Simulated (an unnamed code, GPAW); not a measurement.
## Work function of a 5-layer slab of Ti(0001) at several levels

How far do functional and basis move the work function of a 5-layer slab of Ti(0001)?

Main program and level: GPAW 26.7.0 and the unnamed code; unnamed-code plane waves; slab in vacuum with a dipole correction, relaxation, in the first sound run; inputs show where later runs differ.

## (1) Set-up

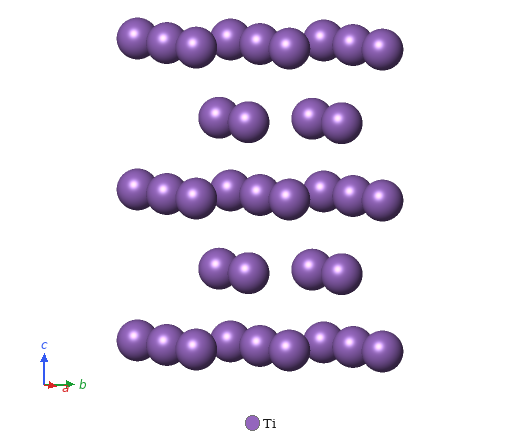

The starting structure, seen from the side, with the c axis up (titanium purple). 2×2×1 cells are drawn. Some periodic images of atoms are drawn too.

The cell holds 5 atoms: 5 Ti. Cell: a = 2.950 Å, b = 2.950 Å, c = 23.369 Å, α = 90.0°, β = 90.0°, γ = 60.0°. Vacuum lies along c.

## (2) Relaxation

The atoms are relaxed first, since the surface dipole, and with it the work function, follows the positions of the outer layers. The lowest 2 atoms are held at bulk positions and keep their forces.

Input file input.yaml:

```yaml
crystal:
  lattice:
    - [2.95, 0.0, 0.0]
    - [1.475, 2.5547749412, 0.0]
    - [0.0, 0.0, 23.3692]
  atoms:
    - { symbol: Ti, position: [0.0, 0.0, 0.2995395649] }
    - { symbol: Ti, position: [0.6666666667, 0.6666666667, 0.3997697824] }
    - { symbol: Ti, position: [0.0, 0.0, 0.5] }
    - { symbol: Ti, position: [0.6666666667, 0.6666666667, 0.6002302176] }
    - { symbol: Ti, position: [0.0, 0.0, 0.7004604351] }
kpoints:
  mp_grid: { grid: [12, 12, 1] }
hamiltonian:
  xc: pbe
scf:
  occupations: { method: fermi_dirac, width: 0.1 }
efield:
  axis: 3
  dipole_correction: true
  ramp_width: 0.05
relax:
  f_tol: 0.02
  max_steps: 60
  constraints: [{ sites: [0, 1] }]
output:
  write_potential: true
  write_density: true
  volumetric_format: npy
```

Run with:

```
dft run input.yaml --threads 4 --pin off --max-ram 8192MiB --backend cpu --events-out ev --progress --plain --runs-dir out
```

Numbers of over 12 decimals in the logs are rounded to 6 here.

The program printed:

```text
Engine: dft, aarch64-unknown-linux-gnu
Pseudopotentials: kind: paw
Pseudopotential: Ti, paw, valence charge 12, recommended cutoff 420 eV (normal), Ti.paw
Functional definition: PBE
  parameter kappa = 0.804
  parameter beta = 0.066725
  exchange = pbe_x(kappa = kappa, mu = beta*pi^2/3)
  correlation = pbe_c(beta = beta)
Crystal: 5 atoms, lattice volume = 176.124 Å³
Basis set: ecut = 420 eV, 3355 PW (Γ), exchange–correlation on 40×40×320 points (8 copies of the dense FFT grid, shifted against one another)
Bands: 36, of which v1, the nominal top of the filled ones, is band 30 counted from 1 (29 counted from 0)
Symmetry: 6 space group operations
k-points: 19 of 144 (time reversal used)
Non-local potential: Ti, projectors of the file, l = 0: 3, l = 1: 2, l = 2: 3, l = 3: 1
PAW form: soft (Blöchl's): semilocal exchange-correlation on the pseudo side does not see the compensation charge
PAW one-centre angular grid: Ti, 590 points (default); XC on 64 Gauss nodes
Initial density: superposition of atomic densities (neutral atoms: chi_scale 0, normalization atom), corrected by the library's trained network
Initial wavefunctions: pseudopotential atomic-orbital guess
Functional: x = pbe(κ = 0.804, μ = 0.219515), c = pbe(β = 0.066725)
SCF iter   1: F=—  HF=-12496.535052 eV  |F-HF|=—  |Δ(HF+E_count)|=         —  Δρ=1.02e-2  dr2=1.89e0  ethr=1.77e-3  p=0.000 e·Å  D=4.10e-14 V/Å  ΔV_dip=-0.00 eV  dr2_dipole=4.38e-7  V_vac-E_F(+/−)=4.13/4.13 eV  ⟨swp⟩=7.6  Hψ=6808  notcnv=0
efield: sawtooth ramp at fractional position 0.9750 (placed from the atoms, in the widest stretch of the axis that holds none; the zero of the levels goes with the place), width 0.0500; the density the first Hamiltonian is built on has a dipole p = 0.000 e·Å; the dipole correction subtracts the counter field D = 4.10e-14 V/Å, which shifts the + side's vacuum level by -0.00 eV against the − side's; the planar-averaged density in the ramp window peaks in size at 1.7e-4 e/Å³
automatic band count: the SCF goes on with 42 bands, as 36 were too few: the levels above may hold too much charge
preconditioner: auto → LDOS  [metal: Δε(μ)=0.020 eV  Ē_g=2.779 eV  σ=0.100 eV  W_gap=0.05  n_scr=16 (ndim 8)  ℏωp=12.5 eV  f_vac=0.431  D(μ)=9.71/eV (n_scr^D=112)  β→1.0]
SCF iter   2: F=—  HF=-12496.507465 eV  |F-HF|=—  |Δ(HF+E_count)|=   2.76e-2  Δρ=2.77e-3  dr2=2.33e-2  ethr=1.77e-3  p=-0.000 e·Å  D=-5.67e-6 V/Å  ΔV_dip=0.00 eV  dr2_dipole=2.23e-6  V_vac-E_F(+/−)=4.36/4.36 eV  ⟨swp⟩=1.2  Hψ=953  notcnv=0
SCF iter   3: F=—  HF=-12496.505914 eV  |F-HF|=—  |Δ(HF+E_count)|=   1.55e-3  Δρ=1.03e-3  dr2=7.71e-3  ethr=3.88e-5  p=-0.000 e·Å  D=-1.43e-6 V/Å  ΔV_dip=0.00 eV  dr2_dipole=9.79e-8  V_vac-E_F(+/−)=4.37/4.37 eV  ⟨swp⟩=2.1  Hψ=1079  notcnv=0
SCF iter   4: F=—  HF=-12496.505630 eV  |F-HF|=—  |Δ(HF+E_count)|=   2.83e-4  Δρ=2.50e-4  dr2=3.13e-4  ethr=1.29e-5  p=0.000 e·Å  D=5.34e-7 V/Å  ΔV_dip=-0.00 eV  dr2_dipole=2.76e-8  V_vac-E_F(+/−)=4.39/4.39 eV  ⟨swp⟩=1.6  Hψ=819  notcnv=0
SCF iter   5: F=—  HF=-12496.505659 eV  |F-HF|=—  |Δ(HF+E_count)|=   2.84e-5  Δρ=1.29e-4  dr2=5.24e-5  ethr=5.22e-7  p=0.000 e·Å  D=4.32e-7 V/Å  ΔV_dip=-0.00 eV  dr2_dipole=4.63e-10  V_vac-E_F(+/−)=4.41/4.41 eV  ⟨swp⟩=2.0  Hψ=1041  notcnv=0
SCF iter   6: F=-12496.505660 eV  HF=-12496.505659 eV  |F-HF|=5.75e-7  |Δ(HF+E_count)|=   3.63e-7  Δρ=2.70e-5  dr2=2.40e-6  ethr=1.67e-8  p=0.000 e·Å  D=1.61e-7 V/Å  ΔV_dip=-0.00 eV  dr2_dipole=3.65e-10  V_vac-E_F(+/−)=4.41/4.41 eV  ⟨swp⟩=12.6  Hψ=7228  notcnv=0
SCF 1 converged in 6 iterations: F = -12496.505660 eV  dr2 = 2.40e-6
  greatest PAW one-centre occupation: 0.999 electrons in one spin orbital (limit 2), on the Ti atom at site 2 (counted from 0), in its partial waves of l = 0
relax step   1: F+E_penalty+E_count = -12496.50565951 eV  Δ(F+E_penalty+E_count) = +0.000e0 eV  max|allowed force component| = 5.545e-1 eV/Å  Δτ_max = 0.0000 Å  (6 SCF iters, dr2 threshold 1.00e-5 eV, accepted)
Bands: 42, of which v1, the nominal top of the filled ones, is band 30 counted from 1 (29 counted from 0)
Initial density: handed on by an earlier stage of this run
Initial wavefunctions: those handed on with the density
SCF iter   1: F=—  HF=-12496.703622 eV  |F-HF|=—  |Δ(HF+E_count)|=         —  Δρ=1.67e-2  dr2=4.22e0  ethr=3.10e-3  p=-0.000 e·Å  D=-3.09e-6 V/Å  ΔV_dip=0.00 eV  dr2_dipole=5.68e-1  V_vac-E_F(+/−)=4.45/4.45 eV  ⟨swp⟩=4.4  Hψ=2075  notcnv=0
efield: sawtooth ramp at fractional position 0.9750 (handed on by an earlier solve), width 0.0500; the density the first Hamiltonian is built on has a dipole p = -0.000 e·Å; the dipole correction subtracts the counter field D = -3.09e-6 V/Å, which shifts the + side's vacuum level by +0.00 eV against the − side's; the planar-averaged density in the ramp window peaks in size at 1.8e-5 e/Å³
preconditioner: auto → LDOS  [metal: Δε(μ)=0.002 eV  Ē_g=2.861 eV  σ=0.100 eV  W_gap=0.00  n_scr=16 (ndim 8)  ℏωp=12.5 eV  f_vac=0.441  D(μ)=8.34/eV (n_scr^D=86)  β→1.0]
SCF iter   2: F=—  HF=-12496.573266 eV  |F-HF|=—  |Δ(HF+E_count)|=   1.30e-1  Δρ=6.64e-3  dr2=3.97e-1  ethr=3.10e-3  p=0.017 e·Å  D=1.72e-2 V/Å  ΔV_dip=-0.40 eV  dr2_dipole=7.92e-2  V_vac-E_F(+/−)=4.03/4.43 eV  ⟨swp⟩=2.4  Hψ=1243  notcnv=0
SCF iter   3: F=—  HF=-12496.552496 eV  |F-HF|=—  |Δ(HF+E_count)|=   2.08e-2  Δρ=2.40e-3  dr2=4.13e-2  ethr=6.61e-4  p=0.006 e·Å  D=6.43e-3 V/Å  ΔV_dip=-0.15 eV  dr2_dipole=6.99e-3  V_vac-E_F(+/−)=4.27/4.42 eV  ⟨swp⟩=2.6  Hψ=1245  notcnv=0
SCF iter   4: F=—  HF=-12496.548002 eV  |F-HF|=—  |Δ(HF+E_count)|=   4.49e-3  Δρ=8.31e-4  dr2=4.71e-3  ethr=6.89e-5  p=0.006 e·Å  D=6.26e-3 V/Å  ΔV_dip=-0.15 eV  dr2_dipole=2.14e-3  V_vac-E_F(+/−)=4.28/4.42 eV  ⟨swp⟩=2.1  Hψ=1215  notcnv=0
SCF iter   5: F=—  HF=-12496.547973 eV  |F-HF|=—  |Δ(HF+E_count)|=   2.86e-5  Δρ=1.94e-4  dr2=1.15e-4  ethr=7.86e-6  p=0.005 e·Å  D=5.02e-3 V/Å  ΔV_dip=-0.12 eV  dr2_dipole=1.11e-5  V_vac-E_F(+/−)=4.30/4.42 eV  ⟨swp⟩=2.0  Hψ=981  notcnv=0
SCF iter   6: F=—  HF=-12496.548000 eV  |F-HF|=—  |Δ(HF+E_count)|=   2.71e-5  Δρ=1.03e-4  dr2=8.23e-5  ethr=1.91e-7  p=0.004 e·Å  D=4.34e-3 V/Å  ΔV_dip=-0.10 eV  dr2_dipole=9.81e-6  V_vac-E_F(+/−)=4.32/4.42 eV  ⟨swp⟩=2.3  Hψ=1123  notcnv=0
SCF iter   7: F=-12496.548006 eV  HF=-12496.548008 eV  |F-HF|=2.62e-6  |Δ(HF+E_count)|=   7.95e-6  Δρ=7.00e-5  dr2=1.25e-5  ethr=3.20e-8  p=0.004 e·Å  D=3.79e-3 V/Å  ΔV_dip=-0.09 eV  dr2_dipole=1.27e-9  V_vac-E_F(+/−)=4.33/4.42 eV  ⟨swp⟩=11.0  Hψ=6302  notcnv=0
SCF 2 converged in 7 iterations: F = -12496.548006 eV  dr2 = 1.25e-5
  greatest PAW one-centre occupation: 0.999 electrons in one spin orbital (limit 2), on the Ti atom at site 1 (counted from 0), in its partial waves of l = 0
relax step   2: F+E_penalty+E_count = -12496.54800567 eV  Δ(F+E_penalty+E_count) = -4.235e-2 eV  max|allowed force component| = 3.593e-1 eV/Å  Δτ_max = 0.1900 Å  (7 SCF iters, dr2 threshold 1.92e-5 eV, accepted)
iter 1 solved again at ethr=2.51e-3 eV; its pass at ethr=3.10e-3 eV (dr2=1.51e0 eV) is discarded
SCF iter   1: F=—  HF=-12496.585553 eV  |F-HF|=—  |Δ(HF+E_count)|=         —  Δρ=6.87e-3  dr2=1.40e0  ethr=2.51e-3  p=0.004 e·Å  D=3.79e-3 V/Å  ΔV_dip=-0.09 eV  dr2_dipole=5.06e-1  V_vac-E_F(+/−)=4.32/4.41 eV  ⟨swp⟩=1.1  Hψ=2559  notcnv=0
efield: sawtooth ramp at fractional position 0.9750 (handed on by an earlier solve), width 0.0500; the density the first Hamiltonian is built on has a dipole p = 0.004 e·Å; the dipole correction subtracts the counter field D = 3.79e-3 V/Å, which shifts the + side's vacuum level by -0.09 eV against the − side's; the planar-averaged density in the ramp window peaks in size at 1.1e-5 e/Å³
preconditioner: auto → LDOS  [metal: Δε(μ)=0.016 eV  Ē_g=2.824 eV  σ=0.100 eV  W_gap=0.04  n_scr=16 (ndim 8)  ℏωp=12.5 eV  f_vac=0.438  D(μ)=8.79/eV (n_scr^D=100)  β→1.0]
SCF iter   2: F=—  HF=-12496.562890 eV  |F-HF|=—  |Δ(HF+E_count)|=   2.27e-2  Δρ=2.24e-3  dr2=4.32e-2  ethr=2.34e-3  p=0.001 e·Å  D=1.21e-3 V/Å  ΔV_dip=-0.03 eV  dr2_dipole=3.61e-5  V_vac-E_F(+/−)=4.39/4.42 eV  ⟨swp⟩=1.9  Hψ=822  notcnv=0
SCF iter   3: F=—  HF=-12496.562281 eV  |F-HF|=—  |Δ(HF+E_count)|=   6.08e-4  Δρ=7.01e-4  dr2=4.48e-3  ethr=7.20e-5  p=0.002 e·Å  D=2.39e-3 V/Å  ΔV_dip=-0.06 eV  dr2_dipole=4.85e-5  V_vac-E_F(+/−)=4.36/4.42 eV  ⟨swp⟩=2.0  Hψ=933  notcnv=0
SCF iter   4: F=—  HF=-12496.561909 eV  |F-HF|=—  |Δ(HF+E_count)|=   3.72e-4  Δρ=1.71e-4  dr2=1.01e-4  ethr=7.46e-6  p=0.002 e·Å  D=1.90e-3 V/Å  ΔV_dip=-0.04 eV  dr2_dipole=2.32e-5  V_vac-E_F(+/−)=4.38/4.42 eV  ⟨swp⟩=2.2  Hψ=1073  notcnv=0
SCF iter   5: F=—  HF=-12496.561914 eV  |F-HF|=—  |Δ(HF+E_count)|=   4.66e-6  Δρ=6.83e-5  dr2=1.20e-5  ethr=1.68e-7  p=0.002 e·Å  D=1.81e-3 V/Å  ΔV_dip=-0.04 eV  dr2_dipole=9.39e-7  V_vac-E_F(+/−)=4.38/4.42 eV  ⟨swp⟩=2.7  Hψ=1195  notcnv=0
SCF iter   6: F=-12496.561913 eV  HF=-12496.561917 eV  |F-HF|=4.17e-6  |Δ(HF+E_count)|=   2.86e-6  Δρ=4.25e-5  dr2=5.56e-6  ethr=1.35e-8  p=0.002 e·Å  D=1.74e-3 V/Å  ΔV_dip=-0.04 eV  dr2_dipole=1.19e-6  V_vac-E_F(+/−)=4.38/4.42 eV  ⟨swp⟩=11.9  Hψ=6832  notcnv=0
SCF 3 converged in 6 iterations: F = -12496.561913 eV  dr2 = 5.56e-6
relax step   3: F+E_penalty+E_count = -12496.56191254 eV  Δ(F+E_penalty+E_count) = -1.391e-2 eV  max|allowed force component| = 1.885e-2 eV/Å  Δτ_max = 0.0466 Å  (6 SCF iters, dr2 threshold 8.07e-6 eV, accepted)
iter 1 solved again at ethr=9.16e-9 eV; its pass at ethr=3.10e-3 eV (dr2=5.49e-6 eV) is discarded
SCF iter   1: F=—  HF=-12496.561860 eV  |F-HF|=—  |Δ(HF+E_count)|=         —  Δρ=4.25e-5  dr2=5.49e-6  ethr=9.16e-9  p=0.002 e·Å  D=1.74e-3 V/Å  ΔV_dip=-0.04 eV  dr2_dipole=1.16e-6  V_vac-E_F(+/−)=4.38/4.42 eV  ⟨swp⟩=1.0  Hψ=2052  notcnv=0
efield: sawtooth ramp at fractional position 0.9750 (handed on by an earlier solve), width 0.0500; the density the first Hamiltonian is built on has a dipole p = 0.002 e·Å; the dipole correction subtracts the counter field D = 1.74e-3 V/Å, which shifts the + side's vacuum level by -0.04 eV against the − side's; the planar-averaged density in the ramp window peaks in size at 1.2e-5 e/Å³
preconditioner: auto → LDOS  [metal: Δε(μ)=0.016 eV  Ē_g=2.817 eV  σ=0.100 eV  W_gap=0.04  n_scr=16 (ndim 8)  ℏωp=12.5 eV  f_vac=0.438  D(μ)=8.72/eV (n_scr^D=100)  β→1.0]
SCF iter   2: F=—  HF=-12496.561918 eV  |F-HF|=—  |Δ(HF+E_count)|=   5.81e-5  Δρ=2.54e-5  dr2=2.38e-6  ethr=9.15e-9  p=0.002 e·Å  D=1.70e-3 V/Å  ΔV_dip=-0.04 eV  dr2_dipole=1.41e-7  V_vac-E_F(+/−)=4.38/4.42 eV  ⟨swp⟩=2.4  Hψ=1248  notcnv=0
SCF iter   3: F=—  HF=-12496.561918 eV  |F-HF|=—  |Δ(HF+E_count)|=   1.26e-7  Δρ=7.81e-6  dr2=2.61e-7  ethr=3.96e-9  p=0.002 e·Å  D=1.70e-3 V/Å  ΔV_dip=-0.04 eV  dr2_dipole=2.82e-8  V_vac-E_F(+/−)=4.38/4.42 eV  ⟨swp⟩=2.2  Hψ=1251  notcnv=0
SCF iter   4: F=-12496.561918 eV  HF=-12496.561918 eV  |F-HF|=1.83e-8  |Δ(HF+E_count)|=   5.70e-8  Δρ=2.50e-6  dr2=2.11e-8  ethr=1.67e-10  p=0.002 e·Å  D=1.69e-3 V/Å  ΔV_dip=-0.04 eV  dr2_dipole=6.54e-9  V_vac-E_F(+/−)=4.38/4.42 eV  ⟨swp⟩=10.1  Hψ=4856  notcnv=0
SCF 4 converged in 4 iterations: F = -12496.561918 eV  dr2 = 2.11e-8
relax step   4: F+E_penalty+E_count = -12496.56191812 eV  Δ(F+E_penalty+E_count) = -5.574e-6 eV  max|allowed force component| = 1.925e-2 eV/Å  Δτ_max = 0.0000 Å  (4 SCF iters, accepted)
NSCF: frozen V_eff on 19 k-points
the band table was solved once a step of the walk had ended and its energy, with any forces and stress, was formed, with the checks that follow a solve (3987 applications of the Hamiltonian). They found nothing against the state; the energy, forces and stress were not computed again (output.eigenvalues in the input reference)
WARN: The output density's exchange-correlation potential varies sharply where the density is thin. Do not read a vacuum level from v_tot or v_xc, or from such a field of the output density. On a cell that repeats whose density bears no net charge and no dipole along the vacuum's axis use v_es (v_loc + v_h of the components); under efield.dipole_correction with no amplitude use v_es + v_field, which holds any externa [...]
SCF converged after 4 iterations
Free energy (F): -12496.561918 eV
Harris-Foulkes:  -12496.561918 eV  (|F-HF|=1.83e-8)
Internal energy: -12496.275920 eV  (E = F + TS)
E sigma→0 (E₀):  -12496.418919 eV
Entropy (-TS):   -0.285998 eV (-57.200 meV/atom)
Fermi energy:    4.514271 eV
Dipole field:    D = 0.001579 V/Å  (p = 0.001537 e·Å, saw-weighted, corrected)
Work function:   Φ+ = 4.3818 eV   Φ− = 4.4187 eV
Levels:          The Fermi level and band energies are counted from a zero that moves with the ramp; work functions are not
--- Per-component energies (eV) ---
  E_band       = -1317.135099
  E_kinetic    = 1358.322115
  E_local      = -48209.322761  (includes V_loc(G=0)·N_el)
  E_nonlocal   = 42.417888
  E_hartree    = 23476.238947
  E_xc         = -484.488464
  E_vxc        = -605.816357  (∫ρ·V_xc dr)
  E_paw        = -5238.408000  (= ΣΔE_a)
  E_vpaw       = -855.225157  (= ΣTr[D̂ρ^β])
  E_aug_tail   = 0.000606  (compensation charges beyond the density's cutoff)
  E_efield     = 0.000001  (sawtooth field / dipole correction)
  E_vefield    = 0.003045  (∫n·V_field dr)
  E_ewald      = 16558.963747
  E_smearing   = -0.285998  (= −TS)
  E_closure    = 0.000000  (closes the sum)
  Σ components = -12496.561918   (vs F -12496.561918, Δ=0.00e0)
--- Forces (eV/Å), atoms counted from 1 ---
  atom   1  Ti     0.00000000    -0.00000000     0.53833844
  atom   2  Ti    -0.00000000     0.00000000    -0.56051192
  atom   3  Ti     0.00000000    -0.00000000     0.01925229
  atom   4  Ti    -0.00000000     0.00000000     0.01181627
  atom   5  Ti     0.00000000    -0.00000000    -0.00888915
  max |Σ_I F_I| component: 5.92e-6 eV/Å
--- Band table (eV; the first three rows and the last of 19) ---
  k-point 0: bands = [... 26 lower, 4.4633, 4.8125, 5.0070, 5.1459, 5.1459, 5.1996, 5.1996, 5.2190, ... 8 higher]
  k-point 1: bands = [... 26 lower, 4.4677, 4.6197, 4.8060, 4.9974, 5.0610, 5.1349, 5.2511, 5.2793, ... 8 higher]
  k-point 2: bands = [... 26 lower, 4.1912, 4.3565, 4.4376, 4.6500, 4.7805, 4.9951, 5.1377, 5.3726, ... 8 higher]
  k-point 18: bands = [... 26 lower, 3.3438, 3.7072, 3.8726, 4.3375, 4.5311, 4.6084, 4.6215, 4.6327, ... 8 higher]
--- Relaxed structure (4 steps of the walk, 4 accepted, 0 SCFs on fresh bases) ---
  F+E_penalty+E_count = -12496.56191812 eV   max|allowed force component| = 1.925e-2 eV/Å
  atoms:
    - { symbol: Ti, position: [0, 0, 0.2995395649] }
    - { symbol: Ti, position: [0.666667, 0.666667, 0.399770] }
    - { symbol: Ti, position: [0, 0, 0.499078] }
    - { symbol: Ti, position: [0.666667, 0.666667, 0.601031] }
    - { symbol: Ti, position: [0, 0, 0.693711] }
```

Elapsed: 14 s, on 4 threads of Arm Neoverse V1, shared host; peak memory 0.51 GiB; 56 s of CPU time.

Relaxation path:

```tsv
step	energy less that of the first step (eV)	largest force component (eV/Å)
1	0.0000	0.5545
2	-0.0423	0.3593
3	-0.0563	0.0189
4	-0.0563	0.0193
```

Forces are held to the 6 operations that the run works with; a distortion that breaks them can't arise in this run.

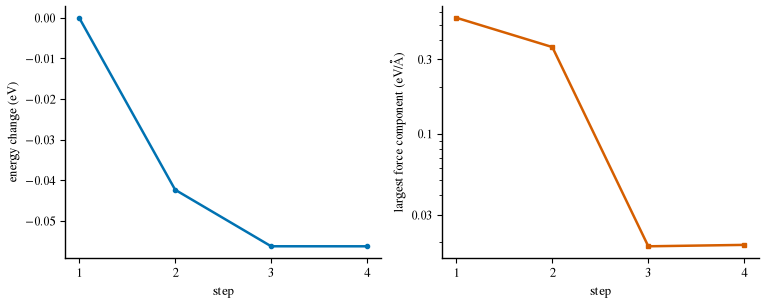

Energy and largest force along the relaxation.

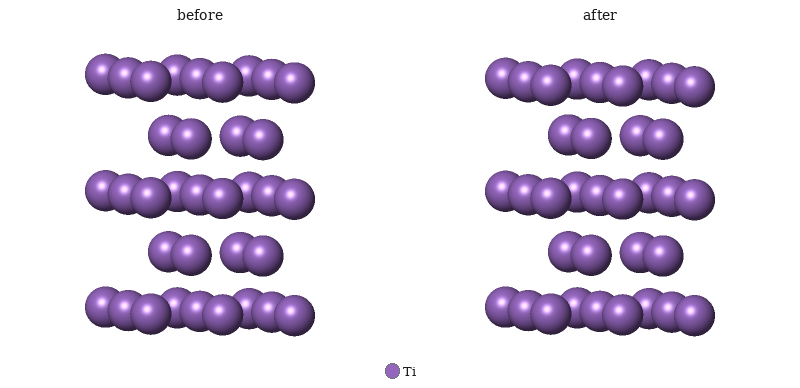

The structure before and after the relaxation, drawn at the same scale.

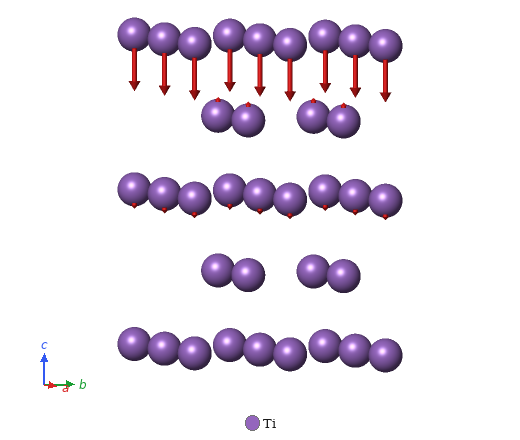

Displacements in the relaxation, exaggerated; the longest in the cell stands for 0.16 Å. 2×2×1 cells are drawn. Some periodic images of atoms are drawn too.

The atoms that moved most (Å):

```tsv
atom	dx	dy	dz	length
Ti5	0.000	0.000	-0.158	0.158
Ti3	0.000	0.000	-0.022	0.022
Ti4	0.000	0.000	0.019	0.019
```

The relaxed structure:

```cif
data_structure
_symmetry_space_group_name_H-M 'P 1'
_symmetry_Int_Tables_number 1
_cell_length_a 2.9500
_cell_length_b 2.9500
_cell_length_c 23.3692
_cell_angle_alpha 90.000
_cell_angle_beta 90.000
_cell_angle_gamma 60.000
_cell_volume 176.12
loop_
_atom_site_label
_atom_site_type_symbol
_atom_site_fract_x
_atom_site_fract_y
_atom_site_fract_z
_atom_site_occupancy
Ti1 Ti 0.00000 0.00000 0.29954 1
Ti2 Ti 0.66667 0.66667 0.39977 1
Ti3 Ti 0.00000 0.00000 0.49908 1
Ti4 Ti 0.66667 0.66667 0.60103 1
Ti5 Ti 0.00000 0.00000 0.69371 1
```

Numbers from this step:

* free energy: -12496.5619 eV
* smearing term TS: 0.2860 eV
* symmetry operations: 6
* upper work function: 4.382 eV
* lower work function: 4.419 eV
* dipole along the normal: 0.001537 e·Å
* dipole field: 0.001579 V/Å
* vacuum level above: 8.896 eV
* vacuum level below: 8.933 eV

The electrostatic potential energy of an electron (with the applied field's), less the Fermi level, planar mean oscillates, so the rows of the table below give means over windows of 2.34 Å about each position, cut where the curve ends. Its maxima inside the range that stand out by 2 % of the span (Å: eV): 8.2: -0.165, 10.5: -0.506, 12.9: -0.203, 15.2: -1.44. Its minima: 7.0: -12.8, 9.3: -12.6, 11.7: -12.5, 14.0: -12.5, 16.2: -12.7.

The electrostatic potential energy of an electron (with the applied field's), less the Fermi level, planar mean by z; means over each step:

```tsv
z (Å)	electrostatic potential energy of an electron (with the applied field's), less the Fermi level, planar mean (eV)
1.17	4.42
3.51	4.36
5.85	-2.07
8.19	-6.56
10.53	-6.79
12.87	-6.42
15.21	-7.69
17.55	-0.760
19.89	4.34
22.23	4.38
```

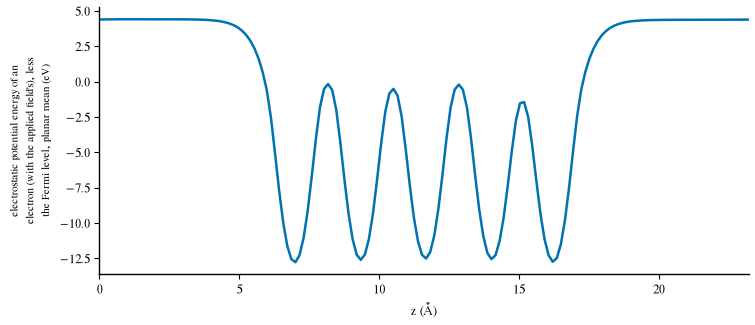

Electrostatic potential energy of an electron (with the applied field's), less the Fermi level, planar mean against z.

(Continued in part 2 of 3.)

[Logs are printed without paths, hosts, clocks, repeated set-up lines and the standing remarks that a program may print on its own settings, such as how far it seeks lower states.]

[Hosts, paths, dates, database ids (printed as entryN), source tags and the programs' standing remarks are cut or masked in the printed files.]
